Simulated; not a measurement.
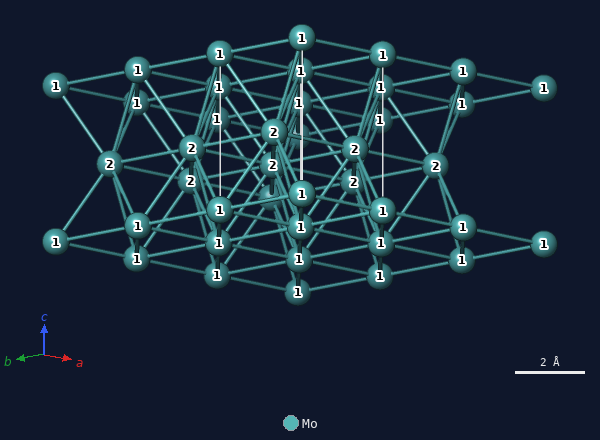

Fig. 1: The input geometry (ball-and-stick view of the cell of the calculation, repeated 3 × 3 × 1, seen at an oblique angle; atoms are numbered from 1 in the order of the input). Near neighbours in the crystal (not all of them lie inside the picture): Mo has 12 Mo at 2.73 to 2.89 Å.

**Run report: Mo, single-point calculation**

- system: Mo (P6₃/mmc, 2 atoms in the cell)
- method: DFT, PBEsol, plane waves, PAW

The structure was built on a prototype by a generator; it need not be a known phase.

**The input**
```yaml
crystal:
  lattice:
    - [2.7300657465, -2.811e-07, 0.0]
    - [-1.3650326298, 2.364306431, 0.0]
    - [0.0, 0.0, 4.8389128554]
  atoms:
    - { symbol: Mo, position: [0.0, 0.0, 0.0] }
    - { symbol: Mo, position: [0.3333333333, 0.6666666667, 0.5] }
basis:
  ecutwfc: 420
kpoints:
  mp_grid: { grid: [18, 18, 10] }
hamiltonian:
  xc: pbesol
scf:
  occupations: { method: gaussian, width: 0.1 }
  convergence: { dr2_threshold: -1.0e-06 }
  max_iter: 80
output:
  forces: true
  eigenvalues: true
  stress: true
```

Hardware: 1 thread of AMD EPYC (Zen 5), 16 GiB of memory available, shared host.

Launch command:
```bash
dft run input.yaml --threads 1 --pin off --max-ram 2560MiB --backend cpu --events-out ev --progress --plain --runs-dir out
```

**What the program printed**
```
Error: invalid value for `scf.convergence.dr2_threshold`: must be finite and > 0; got -0.000001 eV
```

**What the run reported**

| quantity | value |
| --- | --- |
| outcome | refused by the program |
| space group (tolerance 0.01 Å) | P6₃/mmc (194) |

**What went wrong**

This input holds a deliberate fault: a threshold that can't be met (`scf.convergence.dr2_threshold`). The program refused the input: “invalid value for `scf.convergence.dr2_threshold`: must be finite and > 0; got -0.000001 eV”
